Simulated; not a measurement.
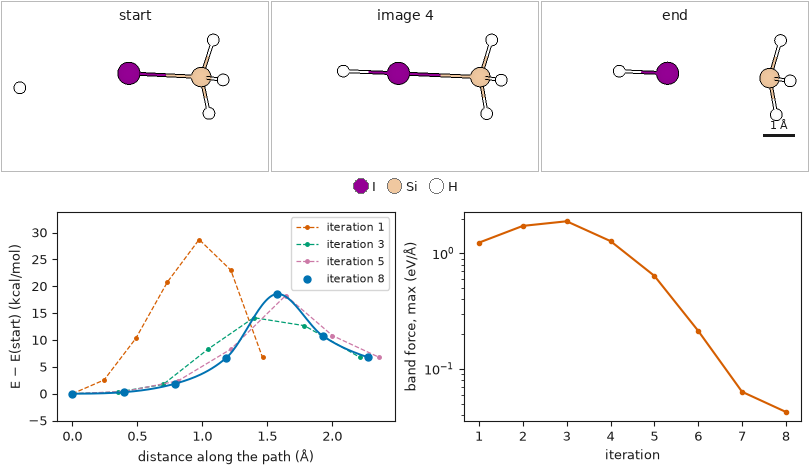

A nudged-elastic-band calculation for SiH$_{4}$I (multiplicity 2), made up of SiH$_{3}$I and H. Images are numbered from 0 (start) to 6 (end). The plot follows the band through its iterations. Style: ball-and-stick. Shown at a tilt.

The calculation used UHF/def2-SVP. Run with 5 movable images; climbing image.

Q: Judge this run.

A: The run is converged, with reservations. The band converged in 8 iterations. The largest component of the band force went from 1.2 to 0.042 eV/Å. The climbing image converged on the top of the path. Its curvatures weren't checked. The largest force component is 0.40 eV/Å at the start and 0.68 eV/Å at the end; unless such forces sit on atoms held in place, that end is no minimum, and the barrier measured from it can be far off. The first iteration put the highest image at 28.7 kcal/mol. The highest point, image 4, lies 18.6 kcal/mol above the start and 11.8 kcal/mol above the end; the end is at +6.8 kcal/mol relative to the start.

Limits of the set-up: the start holds two separate molecules, 3.7 Å apart at their closest, whose relative position is a soft coordinate and is computed without a dispersion correction; Hartree-Fock leaves out electron correlation.

The run took 26 s on 4 threads of Arm Neoverse V2, with other jobs on the host.
